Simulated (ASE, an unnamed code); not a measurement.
# How settings change the result for C(100)/TiO2(101) interface (120 atoms), part 3 of 4

One fixed geometry of C(100)/TiO2(101) interface (120 atoms) is solved on a ladder of settings. A setting counts as converged where the r.m.s. difference of forces stays under 1 % of the r.m.s. force.

unnamed code; Kohn-Sham DFT, PBE, PAW (set soft_2), plane waves.

The cell: 72 C, 16 Ti and 32 O. The host structure and its lattice constant were typed by rule, without a check against the phase diagram. The main run has no spin polarisation.

So far. Step 6 (Functional r2SCAN (500 eV)): Forces differ from the reference by 100 meV/Å r.m.s., 7.6 % of their size. It took 1.9 min and 22 cycles; the reference's time can't be set against it, since the two runs asked for unlike analyses. Step 7 (Γ point alone): Forces differ from the reference by 194 meV/Å r.m.s., 15 % of their size, far over a tolerance of 1 %; the energy by +22 meV/atom. The setting is coarser than the default on purpose.

## (8) Functional RPBE

This functional strengthens the gradient correction of exchange, which tends to weaken binding against PBE.

This step: Kohn-Sham DFT, RPBE, PAW (set soft_2), plane waves (unnamed code).

Contents of input.yaml:

```yaml
crystal:
  lattice:
    - [10.2393, 0.0, 0.0]
    - [0.0, 7.57, 0.0]
    - [0.0, 0.0, 23.58071]
  atoms:
    [... the 120 atom lines of step 2 ...]
kpoints:
  mp_grid: { grid: [1, 2, 1] }
hamiltonian:
  xc: rpbe
scf:
  occupations: { method: fermi_dirac, width: 0.05 }
output:
  forces: true
  populations: intrinsic
  dos:
    method: { smearing: { sigma: 0.15 } }
    de: 0.1
    projected:
      site_lists:
        C: [0, 1, 2, 3, 4, 5, 6, 7, 8, 9, 10, 11, 12, 13, 14, 15, 16, 17, 18, 19, 20, 21, 22, 23, 24, 25, 26, 27, 28, 29, 30, 31, 32, 33, 34, 35, 36, 37, 38, 39, 40, 41, 42, 43, 44, 45, 46, 47, 48, 49, 50, 51, 52, 53, 54, 55, 56, 57, 58, 59, 60, 61, 62, 63, 64, 65, 66, 67, 68, 69, 70, 71]
        O: [O]
        Ti: [Ti]
        TiO2: [72, 73, 74, 75, 76, 77, 78, 79, 80, 81, 82, 83, 84, 85, 86, 87, 88, 89, 90, 91, 92, 93, 94, 95, 96, 97, 98, 99, 100, 101, 102, 103, 104, 105, 106, 107, 108, 109, 110, 111, 112, 113, 114, 115, 116, 117, 118, 119]
  eigenvalues: true
```

Started as:

```
$ dft run input.yaml --threads 4 --pin off --max-ram 8192MiB --backend cpu --events-out ev --progress --plain --runs-dir out
```

Numbers of over 12 decimals in the logs are rounded to 6 here.

The program printed:

```text
[...]
Crystal: 120 atoms, lattice volume = 1827.776 Å³
Basis set: ecut = 420 eV, 35757 PW (Γ), exchange–correlation on 144×108×320 points (8 copies of the dense FFT grid, shifted against one another)
Bands: 456, of which v1, the nominal top of the filled ones, is band 336 counted from 1 (335 counted from 0)
Symmetry: 1 space group operations
[...]
k-points: 2
[...]
SCF iter   1: F=—  HF=-76404.207956 eV  |F-HF|=—  |Δ(HF+E_count)|=         —  Δρ=1.81e-2  dr2=5.19e1  ethr=1.77e-3  ⟨swp⟩=7.0  Hψ=3890  notcnv=0  defer=166
[...]
SCF iter  20: F=—  HF=-76401.907724 eV  |F-HF|=—  |Δ(HF+E_count)|=   2.60e-7  Δρ=2.78e-6  dr2=2.02e-7  ethr=1.09e-10  ⟨swp⟩=2.5  Hψ=1232  notcnv=0  defer=153
SCF iter  21: F=-76401.907724 eV  HF=-76401.907724 eV  |F-HF|=5.55e-8  |Δ(HF+E_count)|=   1.21e-7  Δρ=1.58e-6  dr2=7.35e-8  ethr=1.49e-11  ⟨swp⟩=20.5  Hψ=5177  notcnv=0
SCF 1 converged in 21 iterations: F = -76401.907724 eV  dr2 = 7.35e-8
[...]
SCF converged after 21 iterations
Free energy (F): -76401.907724 eV
[...]
Internal energy: -76401.753866 eV  (E = F + TS)
E sigma→0 (E₀):  -76401.830795 eV
Entropy (-TS):   -0.153859 eV (-1.282 meV/atom)
Fermi energy:    2.987187 eV
[...]
Σ components = -76401.907724   (vs F -76401.907724, Δ=0.00e0)
--- Forces (eV/Å), atoms counted from 1 ---
  atom   1  C      0.82078442    -0.04486812     1.58184575
  atom   2  C     -0.97273415     0.61399478    -1.43313593
  atom   3  C     -0.11355288    -0.79804839     1.56571424
  atom   4  C     -0.51007330    -0.45816390    -0.76490223
[...]
atom 120  O     -1.35506256    -0.12180565     1.09405802
  max |Σ_I F_I| component: 5.69e-5 eV/Å
--- Band table (eV) ---
[...]
--- intrinsic populations: 120 sites ---
  site symbol       q [e]
     0      C      4.0272
     1      C      3.9941
     2      C      3.9809
[...]
119      O      6.6288
  spilling = 0.000000 (of n_electrons = 672.000000)
```

Wall time 53 s (4 threads of Intel Xeon 6975P-C (Granite Rapids), shared host); peak memory 5 GiB; 3.4 min of CPU time.

Forces differ from the reference by 65 meV/Å r.m.s., 4.9 % of their size.

## (9) Cutoff 250 eV

The basis is cut, and this run measures the price in accuracy. It goes from 420 to 250 eV.

This step: Kohn-Sham DFT, PBE, PAW (set soft_2), plane waves (unnamed code).

input.yaml, as its differences from that of step 8:

```diff
@@ -10,3 +10,3 @@
 hamiltonian:
-  xc: rpbe
+  xc: pbe
 scf:
@@ -15,3 +15,3 @@
   forces: true
-  populations: intrinsic
+  populations: true
   dos:
@@ -26 +26,3 @@
   eigenvalues: true
+basis:
+  ecutwfc: "250 eV"
```

The program printed:

```text
Warning: basis.ecutwfc = 250 eV is below the records' recommended 420 eV, and the density's cutoff is lower with it unless basis.ecutrho_ratio is high enough to keep the records' density cutoff: compare with a run at a higher cutoff
[...]
Crystal: 120 atoms, lattice volume = 1827.776 Å³
Basis set: ecut = 250 eV, 16457 PW (Γ), exchange–correlation on 108×80×250 points (8 copies of the dense FFT grid, shifted against one another)
Bands: 456, of which v1, the nominal top of the filled ones, is band 336 counted from 1 (335 counted from 0)
Symmetry: 1 space group operations
[...]
k-points: 2
[...]
SCF iter   1: F=—  HF=-76088.311814 eV  |F-HF|=—  |Δ(HF+E_count)|=         —  Δρ=4.02e-2  dr2=6.76e1  ethr=1.77e-3  ⟨swp⟩=7.0  Hψ=3868  notcnv=0  defer=183
[...]
SCF iter  21: F=-76084.007622 eV  HF=-76084.007622 eV  |F-HF|=1.33e-7  |Δ(HF+E_count)|=   1.04e-7  Δρ=1.81e-6  dr2=7.49e-8  ethr=1.49e-11  ⟨swp⟩=21.0  Hψ=4998  notcnv=0
SCF 1 converged in 21 iterations: F = -76084.007622 eV  dr2 = 7.49e-8
[...]
SCF converged after 21 iterations
Free energy (F): -76084.007622 eV
[...]
Internal energy: -76083.846104 eV  (E = F + TS)
E sigma→0 (E₀):  -76083.926863 eV
Entropy (-TS):   -0.161518 eV (-1.346 meV/atom)
Fermi energy:    2.860185 eV
[...]
--- Forces (eV/Å), atoms counted from 1 ---
  atom   1  C      1.00951902    -0.02560147     1.29609291
  atom   2  C     -1.18908765     0.64064848    -1.38389692
  atom   3  C     -0.13909520    -0.98285922     1.73559016
  atom   4  C     -0.66521594    -0.44355752    -0.78967158
  atom   5  C     -0.26843499    -0.00903946     1.67109156
  atom   6  C      0.19874366    -0.03227452    -3.07832467
  atom   7  C      0.82580018    -0.23161956     1.08075916
  atom   8  C      1.51519626     0.68680575    -2.10134303
  atom   9  C     -0.99493036    -0.74202501    -1.32467664
  atom  10  C      1.35302459     1.53933384    -0.29457118
  atom  11  C      0.35789615    -1.28970483     3.16630418
  atom  12  C     -1.31517885     0.63420724    -0.82749593
  atom  13  C     -0.29228648    -0.02196451     2.15763099
  atom  14  C     -1.03323256     1.59544085    -2.26732003
[...]
atom 119  O     -1.37578656     0.12255615     0.17212134
  atom 120  O     -1.22497725    -0.13228603     1.26866115
  max |Σ_I F_I| component: 7.81e-4 eV/Å
--- Band table (eV) ---
[...]
--- Löwdin populations: 120 sites ---
  site symbol       q [e]
     0      C      3.9935
     1      C      3.9659
     2      C      3.9621
[...]
119      O      6.6012
  spilling = 0.004168 (of n_electrons = 672.000000)
```

Wall time 27 s (4 threads); peak memory 3.9 GiB; 1.7 min of CPU time.

The program notes that the cutoff lies under the one recommended for these potentials.

Forces differ from the reference by 207 meV/Å r.m.s., 16 % of their size, far over a tolerance of 1 %; the energy by +838 meV/atom. The setting is coarser than the default on purpose.

## (10) What each setting buys

Each row is set against the plane-wave reference (Kohn-Sham DFT, PBE, PAW (set soft_2), plane waves; r.m.s. force component 1.31 eV/Å). Energies are set beside the reference only for runs with its functional, potentials and electron count. Times are for 4 threads of Intel Xeon 6975P-C (Granite Rapids), shared host. The reference's time includes ELF and grids, which some other runs skip.

| run | Δ force, r.m.s. (meV/Å) | share of r.m.s. force (%) | Δ energy (meV/atom) | cycles | time | host memory (GiB) |
| --- | --- | --- | --- | --- | --- | --- |
| reference | - | - | - | 21 | 55 s | 5.1 |
| k-mesh 2×3×1 | 34.1 | 2.60 | -6.50 | 23 | 2.6 min | 5.8 |
| isolated slab (cell lengthened by the program) | 34.4 | 2.62 | 1.09 | 22 | 2.4 min | 7.0 |
| cutoff 500 eV | 0.849 | 0.0647 | -3.44 | 21 | 69 s | 6.4 |
| functional r2SCAN (500 eV) | 100.0 | 7.62 | - | 22 | 1.9 min | 7.6 |
| Γ point alone | 194 | 14.8 | 22.1 | 22 | 23 s | 2.7 |
| functional RPBE | 64.8 | 4.93 | - | 21 | 53 s | 5.0 |
| cutoff 250 eV | 207 | 15.8 | 838 | 21 | 27 s | 3.9 |

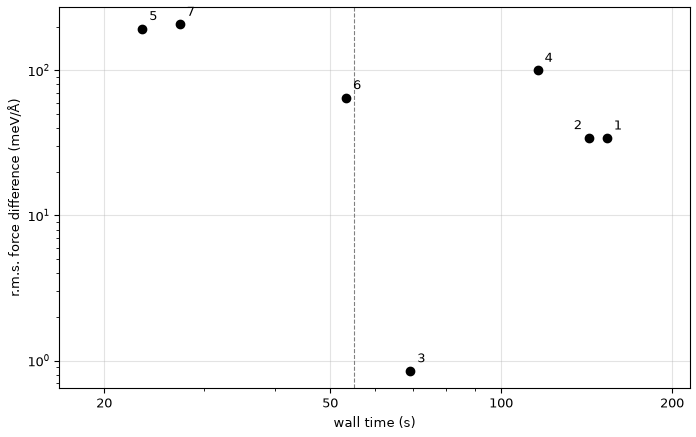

Force difference from the reference against wall time; the dashed line marks the reference's time. Points: 1 k-mesh 2×3×1; 2 isolated slab (cell lengthened by the program); 3 cutoff 500 eV; 4 functional r2SCAN (500 eV); 5 Γ point alone; 6 functional RPBE; 7 cutoff 250 eV.

## (11) What the reference run shows

The comparisons rest on this run, so its electronic structure is set out here.

Neighbours are counted within 1.85 Å (C-C), 1.73 Å (C-O), 2.64 Å (C-Ti), 2.64 Å (O-Ti).

Length of the force by element and coordination:

| element | coordination | atoms | mean length of the force (eV/Å) | spread | least | most |
| --- | --- | --- | --- | --- | --- | --- |
| C | all | 72 | 2.23 | 0.836 | 0.713 | 5.14 |
| C | 2 | 17 | 2.50 | 0.596 | 1.72 | 3.80 |
| C | 3 | 4 | 1.72 | 0.241 | 1.31 | 1.92 |
| C | 4 | 51 | 2.18 | 0.904 | 0.713 | 5.14 |
| O | all | 32 | 1.58 | 0.96 | 0.571 | 4.49 |
| O | 2 | 5 | 2.43 | 0.779 | 1.78 | 3.94 |
| O | 3 | 27 | 1.42 | 0.906 | 0.571 | 4.49 |
| Ti | all | 16 | 2.32 | 1.03 | 0.656 | 4.32 |
| Ti | 5 | 4 | 3.86 | 0.312 | 3.46 | 4.32 |
| Ti | 6 | 9 | 1.92 | 0.537 | 1.17 | 2.67 |
| Ti | 7 | 3 | 1.46 | 0.588 | 0.656 | 2.04 |

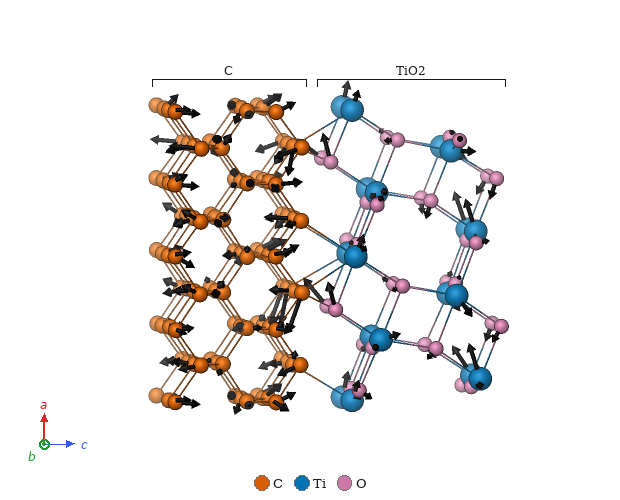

Forces as arrows; the longest in the cell is 5.14 eV/Å. Some periodic images of atoms are drawn too.

Intrinsic-atomic-orbital charges by element and coordination:

| element | coordination | atoms | mean charge (e) | spread | least | most |
| --- | --- | --- | --- | --- | --- | --- |
| C | all | 72 | -0.0158 | 0.0713 | -0.302 | 0.0972 |
| C | 2 | 17 | -0.0592 | 0.0423 | -0.162 | 0.0021 |
| C | 3 | 4 | -0.255 | 0.0399 | -0.302 | -0.198 |
| C | 4 | 51 | 0.0174 | 0.0156 | -0.0054 | 0.0972 |
| O | all | 32 | -0.628 | 0.0817 | -0.702 | -0.416 |
| O | 2 | 5 | -0.618 | 0.0957 | -0.681 | -0.427 |
| O | 3 | 27 | -0.630 | 0.0787 | -0.702 | -0.416 |
| Ti | all | 16 | 1.33 | 0.036 | 1.28 | 1.40 |
| Ti | 5 | 4 | 1.39 | 0.008 | 1.38 | 1.40 |
| Ti | 6 | 9 | 1.31 | 0.0084 | 1.30 | 1.32 |
| Ti | 7 | 3 | 1.29 | 0.005 | 1.28 | 1.29 |

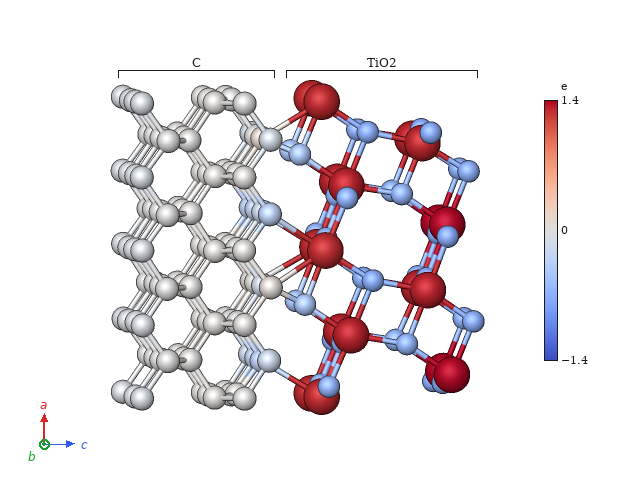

Atoms coloured by intrinsic-atomic-orbital charge. Some periodic images of atoms are drawn too.

By region:

| region | atoms | mean length of the force (eV/Å) | net charge (e) |
| --- | --- | --- | --- |
| C | 72 | 2.23 | -1.14 |
| TiO2 | 48 | 1.83 | 1.14 |

States in the cell by windows of 1 eV, zero at the Fermi level; the larger projections on atomic orbitals stand beside the total:

| from (eV) | to (eV) | total | TiO2 | C p | O p | Ti d | C s |
| --- | --- | --- | --- | --- | --- | --- | --- |
| -18 | -17 | 14.3 | 7.3 | 2.7 | 0.0 | 0.5 | 4.3 |
| -17 | -16 | 20.3 | 5.9 | 5.4 | 0.1 | 0.3 | 8.9 |
| -16 | -15 | 8.8 | 0.1 | 3.7 | 0.0 | 0.0 | 5.1 |
| -15 | -14 | 6.4 | 0.1 | 2.6 | 0.0 | 0.0 | 3.7 |
| -14 | -13 | 10.1 | 0.3 | 4.1 | 0.1 | 0.0 | 5.7 |
| -13 | -12 | 15.8 | 0.4 | 8.1 | 0.2 | 0.0 | 7.2 |
| -12 | -11 | 9.8 | 0.4 | 6.2 | 0.3 | 0.0 | 3.2 |
| -11 | -10 | 19.4 | 1.2 | 11.5 | 0.8 | 0.1 | 6.6 |
| -10 | -9 | 14.0 | 0.6 | 8.8 | 0.4 | 0.1 | 4.4 |
| -9 | -8 | 14.6 | 2.0 | 10.1 | 1.6 | 0.2 | 2.4 |
| -8 | -7 | 27.1 | 3.2 | 20.6 | 2.5 | 0.5 | 3.2 |
| -7 | -6 | 44.7 | 26.6 | 16.0 | 19.1 | 6.0 | 1.9 |
| -6 | -5 | 66.8 | 38.4 | 25.0 | 28.3 | 9.0 | 3.1 |
| -5 | -4 | 61.4 | 39.8 | 19.7 | 31.1 | 7.5 | 1.5 |
| -4 | -3 | 44.7 | 30.7 | 13.0 | 25.9 | 3.9 | 0.7 |
| -3 | -2 | 44.7 | 35.6 | 8.6 | 32.2 | 2.8 | 0.2 |
| -2 | -1 | 30.1 | 8.7 | 19.0 | 7.4 | 1.1 | 2.1 |
| -1 | 0 | 27.8 | 3.0 | 21.2 | 1.6 | 1.2 | 3.3 |
| 0 | 1 | 27.8 | 12.6 | 12.3 | 1.7 | 10.6 | 2.6 |
| 1 | 2 | 64.0 | 55.8 | 6.4 | 7.2 | 47.4 | 0.9 |
| 2 | 3 | 47.6 | 32.8 | 12.5 | 7.5 | 24.1 | 1.2 |
| 3 | 4 | 24.1 | 18.0 | 4.6 | 3.5 | 12.9 | 0.7 |
| 4 | 5 | 34.1 | 26.0 | 5.5 | 6.9 | 16.8 | 0.9 |

The curve was stored every 0.10 eV, coarse against its broadening of 0.08 eV, so these counts are rough.

Between -26 and -18 eV lie 62 more states.

The stored curve holds about 543 of the 672 electrons; the rest, give or take the few that broadening carries across the Fermi level, lie in deeper levels below its range.

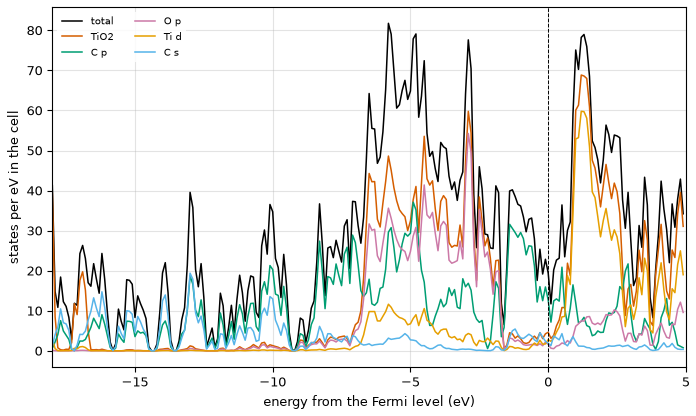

Total and projected density of states, with the broadening of the input.

The levels nearest the highest filled one (over half full), pooled over k-points and spins:

| level less the highest filled one (eV) | occupation |
| --- | --- |
| -0.230 | 1.99 |
| -0.201 | 1.98 |
| -0.104 | 1.90 |
| -0.0742 | 1.82 |
| -0.0404 | 1.67 |
| 0 | 1.38 |
| 0.0697 | 0.713 |
| 0.0969 | 0.487 |
| 0.249 | 0.03 |
| 0.268 | 0.021 |
| 0.289 | 0.014 |
| 0.337 | 0.005 |

Planar average of the electrostatic potential energy along the normal, with the Fermi level as zero, after a running mean with a triangular window 4 Å wide at its base:

| height (Å) | potential energy (eV) |
| --- | --- |
| 0.0 | 6.26 |
| 0.9 | 6.47 |
| 1.9 | 6.71 |
| 2.8 | 6.89 |
| 3.7 | 6.75 |
| 4.7 | 3.68 |
| 5.6 | -2.19 |
| 6.6 | -8.61 |
| 7.5 | -10.96 |
| 8.4 | -11.33 |
| 9.4 | -10.48 |
| 10.3 | -7.92 |
| 11.2 | -5.51 |
| 12.2 | -6.17 |
| 13.1 | -6.39 |
| 14.0 | -4.10 |
| 15.0 | -3.40 |
| 15.9 | -5.65 |
| 16.8 | -5.62 |
| 17.8 | -0.85 |
| 18.7 | 3.25 |
| 19.7 | 5.18 |
| 20.6 | 5.55 |
| 21.5 | 5.77 |
| 22.5 | 6.01 |
| 23.4 | 6.22 |

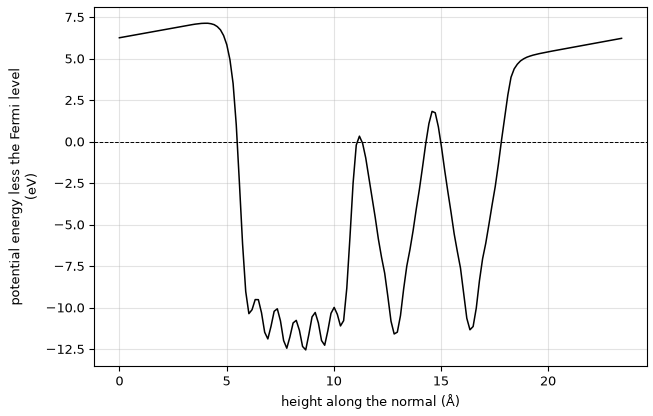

Planar average of the electrostatic potential energy; the dashed line is the Fermi level.

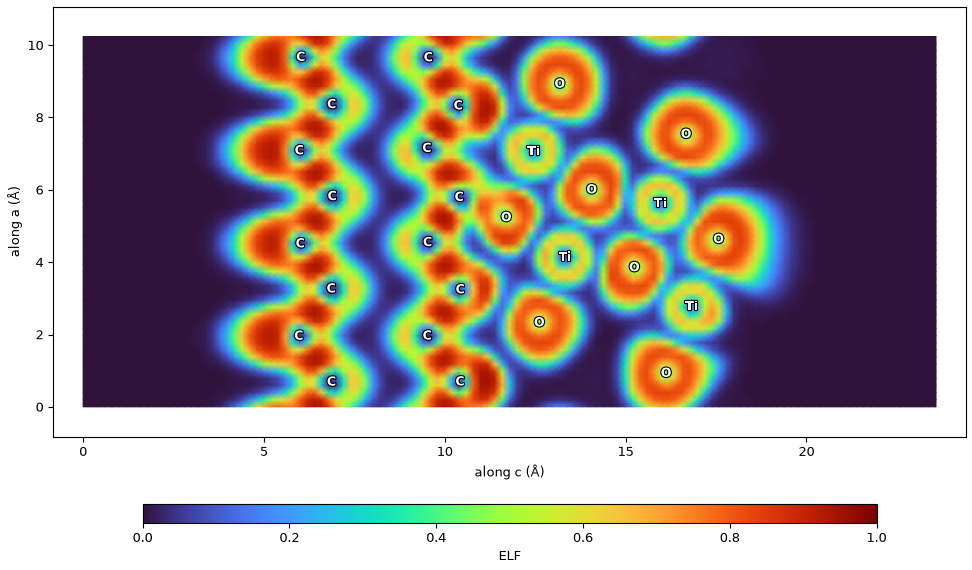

ELF in the ca plane at fractional y = 0.665, with atoms of C and Ti and O within 0.2 Å of it. It is the smooth field of the valence electrons, not physical close to the nuclei. The map starts off the cell's origin, so that atoms lie inside it.

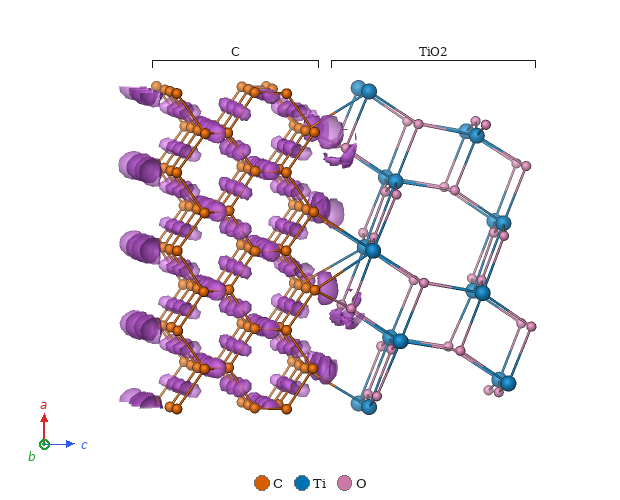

Surface of ELF = 0.85.

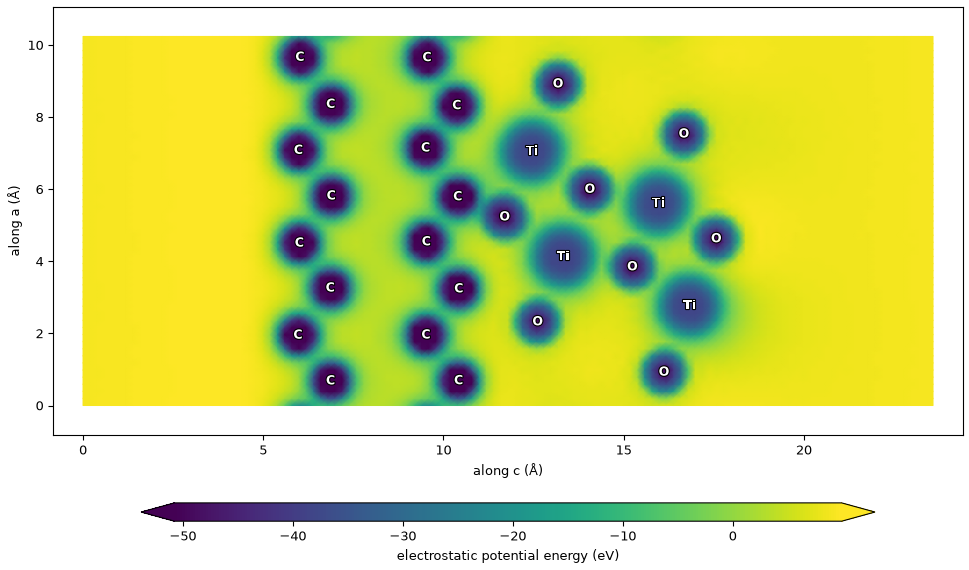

Electrostatic potential energy in the ca plane at fractional y = 0.665, with atoms of C and Ti and O within 0.2 Å of it. With pseudopotentials it is smooth inside the atoms' cores, unlike the true potential. The map starts off the cell's origin, so that atoms lie inside it.

Mean intrinsic-atomic-orbital charges: C -0.02, O -0.63, Ti +1.33 e. By these charges the region 'TiO2' has given 1.1 e to 'C'; where the regions aren't neutral units, this includes their ionic charge. Within 0.4 eV of the Fermi level the largest share is C p (65 % of the projected weight). The potential slopes across the vacuum by 0.24 eV/Å: the slab bears a dipole, and with periodic images along the normal there is no flat vacuum level to read.

(Part 3 of 4 ends here.)

[Logs are printed without paths, hosts, clocks, repeated set-up lines and the standing remarks that a program may print on its own settings, such as how far it seeks lower states.]

[Hosts, paths, dates, database ids (printed as entryN), source tags and the programs' standing remarks are cut or masked in the printed files.]
